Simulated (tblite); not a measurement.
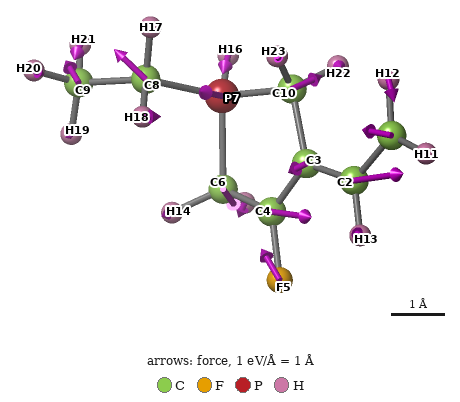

Starting geometry of C$_{8}$H$_{13}$FP (charge +1) with the computed forces as purple arrows. The picture is a ball-and-stick view, seen at a tilt.

The calculation used GFN2-xTB geometry optimisation, gas phase (tblite). 

Question: What follows when this structure is relaxed?

Answer: It isn't relaxed: the largest force vector, on a C atom, is 1.51 eV/Å. The final displacements have little in common with the starting forces (cosine between the two patterns 0.25). The energy falls by 26.7 kJ/mol in 89 geometry steps. The atom that moves furthest after the best rigid fit is an H atom (0.25 Å). By element the largest moves are H 0.25 Å, P 0.20 Å, C 0.19 Å, F 0.07 Å. Among the contacts that change: H–P 1.404 → 1.380 Å, C–C 1.488 → 1.512 Å, C–F 1.352 → 1.331 Å, C–C 1.427 → 1.447 Å. Bond angles that change, for instance: C–P–C 102.7° → 113.3°, C–P–C 104.2° → 112.7°, C–P–H 117.9° → 110.8°.

Run time: the GFN2-xTB geometry optimisation behind this (23 atoms in its input) took 0.83 s on one thread of Arm Neoverse V1, with a peak memory of 0.18 GiB. The host was shared with other jobs, which can slow a run.
